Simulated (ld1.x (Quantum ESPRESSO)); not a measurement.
# An ultrasoft potential for Tb, from input to tests

Aim: build the potential from the settings below, then test how well it stands in for the atom: other configurations, scattering, ghost states and the plane-wave cutoff that it needs.

Program: ld1.x (Quantum ESPRESSO) 7.5. Reference atom: PBEsol, scalar-relativistic, spherical and spin-unpolarised. All values are calculated.

### 1 The atom and the settings

The settings as typed:

| Quantity | Value |
| --- | --- |
| element | terbium (Tb, Z = 65) |
| type | ultrasoft |
| frozen core | [Kr] 4d10 |
| valence charge | 19 |
| reference configuration | 4f9 5s2 5p6 5d0 6s1.5 6p0.5 |
| partial waves | 5s (bound): rcut 1.70, rcutus 2.35 bohr; 6s (bound): rcut 1.70, rcutus 2.35 bohr; 5p (bound): rcut 2.20, rcutus 2.40 bohr; 6p (bound): rcut 2.20, rcutus 2.40 bohr; 5d (bound, empty): rcut 3.25, rcutus 4.00 bohr; 5d channel at 3.7 Ry: rcut 3.25, rcutus 4.00 bohr; 4f (bound): rcut 1.10, rcutus 1.30 bohr; 4f channel at 1.5 Ry: rcut 1.10, rcutus 1.30 bohr |
| local potential | all-electron potential smoothed inside 3.35 bohr (lloc = -1) |
| core correction | not asked for |
| augmentation charge | built from norm-conserving waves at rcut, not smoothed further |

The nodes and maxima of the atom's own shells, from an earlier all-electron run, set the scale for the radii.

All-electron outer shells of the reference configuration (PBEsol, scalar-relativistic, ld1.x):

| shell | level (eV) | outermost node (bohr) | outermost maximum (bohr) |
| --- | --- | --- | --- |
| 4p | -280.77 | 0.28 | 0.53 |
| 4d | -147.51 | 0.26 | 0.55 |
| 5s | -48.26 | 0.64 | 1.18 |
| 5p | -25.59 | 0.69 | 1.35 |
| 6s | -4.13 | 1.60 | 3.49 |
| 4f | -3.79 | – | 0.56 |
| 5d | -1.84 | 0.78 | 2.09 |
| 6p | -1.49 | 1.95 | 4.77 |

### 2 The generation run

Contents of Tb.in:

```
 &input
   title='Tb', zed=65., rel=1, dft='PBESOL', iswitch=3,
   config='[Xe] 4f9 5d0 6s1.5 6p0.5',
   nld=4, rlderiv=4.35, eminld=-6.0, emaxld=5.0, deld=0.02
 /
 &inputp
   pseudotype=3, tm=.true., lloc=-1, rcloc=3.35,
   nlcc=.false.,
   file_pseudopw='Tb.UPF', file_wfcaegen='ae.wfc', file_wfcncgen='nc.wfc', file_beta='beta', file_chi='chi', file_wfcusgen='us.wfc'
 /
8
5S  1  0   2.00   0.00  1.70  2.35  0.0
6S  2  0   1.50   0.00  1.70  2.35  0.0
5P  2  1   6.00   0.00  2.20  2.40  0.0
6P  3  1   0.50   0.00  2.20  2.40  0.0
5D  3  2   0.00   0.00  3.25  4.00  0.0
5D  3  2   0.00   3.70  3.25  4.00  0.0
4F  4  3   9.00   0.00  1.10  1.30  0.0
4F  4  3   0.00   1.50  1.10  1.30  0.0
 &test
   configts(1)='4f9 5s2 5p6 5d0 6s1.5 6p0.5'
 /
```

Launch:

```console
ld1.x < Tb.in > Tb.out
```

What the program wrote to Tb.out (without the banner and most projector matrices):

```text
     Program LD1 v.7.5
     --------------------------- All-electron run ----------------------------

     Tb
     scalar relativistic calculation

     atomic number is 65.00
     dft =PBESOL   lsd =0 sic =0 latt =0  beta=0.20 tr2=1.0E-14
     Exchange-correlation= PBESOL
                           (   1   4  10   8   0   0   0)
     mesh =1263 r(mesh) =  99.54529 a.u. xmin = -7.00 dx = 0.01250
     1 Ry =  13.60569312 eV, c = 137.03599908

     n l     nl                  e(Ry)          e(Ha)          e(eV)
     1 0     1S 1( 2.00)     -3810.2878     -1905.1439    -51841.6071
     2 0     2S 1( 2.00)      -631.6887      -315.8444     -8594.5630
     2 1     2P 1( 6.00)      -561.3602      -280.6801     -7637.6943
     3 0     3S 1( 2.00)      -140.1281       -70.0640     -1906.5396
     3 1     3P 1( 6.00)      -118.4436       -59.2218     -1611.5074
     4 0     4S 1( 2.00)       -27.7750       -13.8875      -377.8984
     4 1     4P 1( 6.00)       -20.6359       -10.3180      -280.7663
     3 2     3D 1(10.00)       -90.1861       -45.0931     -1227.0445
     5 0     5S 1( 2.00)        -3.5474        -1.7737       -48.2645
     5 1     5P 1( 6.00)        -1.8808        -0.9404       -25.5900
     4 2     4D 1(10.00)       -10.8419        -5.4210      -147.5120
     4 3     4F 1( 9.00)        -0.2784        -0.1392        -3.7881
     5 2     5D 1( 0.00)        -0.1354        -0.0677        -1.8428
     6 0     6S 1( 1.50)        -0.3034        -0.1517        -4.1284
     6 1     6P 1( 0.50)        -0.1097        -0.0548        -1.4921

     final scf error:  8.0E-15 reached in  34 iterations

     Etot =  -23409.934291 Ry,  -11704.967145 Ha, -318508.381988 eV

     Ekin =   25196.453679 Ry,   12598.226839 Ha,  342815.216543 eV
     Encl =  -57217.785613 Ry,  -28608.892807 Ha, -778487.632230 eV
     Eh   =    9115.212612 Ry,    4557.606306 Ha,  124018.785555 eV
     Exc  =    -503.814969 Ry,    -251.907484 Ha,   -6854.751855 eV

     normalization and overlap integrals

     s(1S/1S) =  1.000000  <r> =   0.0215  <r2> =    0.0006  r(max) =   0.0136
     s(2S/2S) =  1.000000  <r> =   0.0915  <r2> =    0.0099  r(max) =   0.0772
     s(2P/2P) =  1.000000  <r> =   0.0809  <r2> =    0.0080  r(max) =   0.0632
     s(3S/3S) =  1.000000  <r> =   0.2395  <r2> =    0.0655  r(max) =   0.2205
     s(3P/3P) =  1.000000  <r> =   0.2382  <r2> =    0.0657  r(max) =   0.2150
     s(4S/4S) =  1.000000  <r> =   0.5416  <r2> =    0.3311  r(max) =   0.5031
     s(4P/4P) =  1.000000  <r> =   0.5738  <r2> =    0.3746  r(max) =   0.5289
     s(3D/3D) =  1.000000  <r> =   0.2166  <r2> =    0.0551  r(max) =   0.1761
     s(5S/5S) =  1.000000  <r> =   1.3262  <r2> =    1.9815  r(max) =   1.1772
     s(5P/5P) =  1.000000  <r> =   1.5715  <r2> =    2.8154  r(max) =   1.3507
     s(4D/4D) =  1.000000  <r> =   0.6240  <r2> =    0.4521  r(max) =   0.5491
     s(4F/4F) =  1.000000  <r> =   0.9075  <r2> =    1.1517  r(max) =   0.5561
     s(5D/5D) =  1.000000  <r> =   3.2771  <r2> =   13.6548  r(max) =   2.0920
     s(6S/6S) =  1.000000  <r> =   4.1043  <r2> =   19.1647  r(max) =   3.4925
     s(6P/6P) =  1.000000  <r> =   5.7747  <r2> =   38.3840  r(max) =   4.7737

     ------------------------ End of All-electron run ------------------------

     --------------------- Generating US pseudopotential ---------------------

      Generating local potential from pseudized AE potential:
      Matching radius rcloc =   3.3500

      Local pseudo, rcloc= 3.322 Estimated cut-off energy=     2.15 Ry

      Wfc   5S  rcut= 1.691  Using Troullier-Martins method
      Wfc-us  5S rcutus= 2.341  Estimated cut-off energy=    10.29 Ry

      Wfc   6S  rcut= 1.691  Using Troullier-Martins method
      Wfc-us  6S rcutus= 2.341  Estimated cut-off energy=    20.94 Ry

      Wfc   5P  rcut= 2.227  Using Troullier-Martins method
      Wfc-us  5P rcutus= 2.400  Estimated cut-off energy=    14.70 Ry

      Wfc   6P  rcut= 2.227  Using Troullier-Martins method
      Wfc-us  6P rcutus= 2.400  Estimated cut-off energy=    26.85 Ry

      Wfc   5D  rcut= 3.240  Using Troullier-Martins method
      Wfc-us  5D rcutus= 3.958  Estimated cut-off energy=     7.35 Ry

      Wfc   5D  rcut= 3.240  Using Troullier-Martins method
      Wfc-us  5D rcutus= 3.958  Estimated cut-off energy=    13.03 Ry

      Wfc   4F  rcut= 1.106  Using Troullier-Martins method
      Wfc-us  4F rcutus= 1.285  Estimated cut-off energy=    95.88 Ry

      Wfc   4F  rcut= 1.106  Using Troullier-Martins method
      Wfc-us  4F rcutus= 1.285  Estimated cut-off energy=   143.69 Ry

     ------------------- End of pseudopotential generation -------------------

     [... the all-electron block is printed once more ...]


     Computing logarithmic derivative in   4.34655

       Warning: n=4, l=3 expected 0 nodes, found 1
       Setting wfc to zero for this iteration
       (This warning will only be printed once per wavefunction)

       Warning: n=1, l=0 expected 0 nodes, found 1
       Setting wfc to zero for this iteration
       (This warning will only be printed once per wavefunction)

       Warning: n=2, l=1 expected 0 nodes, found 1
       Setting wfc to zero for this iteration
       (This warning will only be printed once per wavefunction)

     Computing logarithmic derivative in   4.34655
     Computing the partial wave expansion
     R is outside the sphere for l=    0 j= 0.00
     R is outside the sphere for l=    0 j= 0.00
     R is outside the sphere for l=    1 j= 0.00
     R is outside the sphere for l=    1 j= 0.00
     R is outside the sphere for l=    2 j= 0.00
     R is outside the sphere for l=    2 j= 0.00
     R is outside the sphere for l=    3 j= 0.00
     R is outside the sphere for l=    3 j= 0.00

     ---------------------- Testing the pseudopotential ----------------------

     Tb
     scalar relativistic calculation

     atomic number is 65.00   valence charge is 19.00
     dft =PBESOL   lsd =0 sic =0 latt =0  beta=0.20 tr2=1.0E-14
     mesh =1263 r(mesh) =  99.54529 xmin = -7.00 dx = 0.01250

     n l     nl             e AE (Ry)        e PS (Ry)    De AE-PS (Ry)
     4 3     4F   1( 9.00)       -0.27842       -0.37395        0.09552  !
     1 0     5S   1( 2.00)       -3.54738       -3.63658        0.08920  !
     2 1     5P   1( 6.00)       -1.88083       -1.96794        0.08710  !
     3 2     5D   1( 0.00)       -0.13544       -0.17607        0.04063  !
     2 0     6S   1( 1.50)       -0.30343       -0.26968       -0.03375  !
     3 1     6P   1( 0.50)       -0.10967       -0.11030        0.00063

     eps = 9.6E-15  iter = 53

     Etot =  -23409.934291 Ry,  -11704.967145 Ha, -318508.381988 eV
     Etotps =  -254.558473 Ry,    -127.279237 Ha,   -3463.444470 eV

     Ekin =      82.646957 Ry,      41.323478 Ha,    1124.469131 eV
     Encl =    -488.510216 Ry,    -244.255108 Ha,   -6646.520085 eV
     Ehrt =     239.744428 Ry,     119.872214 Ha,    3261.889112 eV
     Ecxc =     -26.170193 Ry,     -13.085097 Ha,    -356.063616 eV
     Epseu=     -62.269449 Ry,     -31.134724 Ha,    -847.219013 eV

     ---------------------- End of pseudopotential test ----------------------
```

Run time: 4.4 s. Hardware: 1 thread of Neoverse-V1, shared host. This counts the later configuration tests of the new file too.

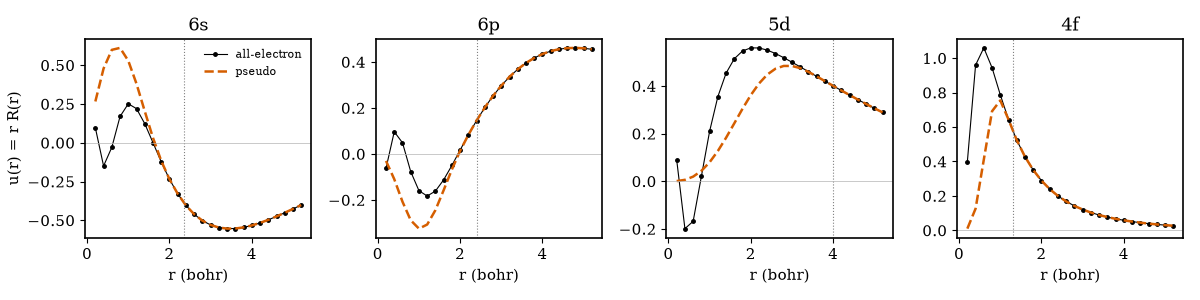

All-electron and pseudo partial waves (6s, 6p, 5d, 4f), with the matching radii dotted. The curves join 26 sampled radii, too few to resolve the innermost nodes.

(Part 1 of 2 ends here.)
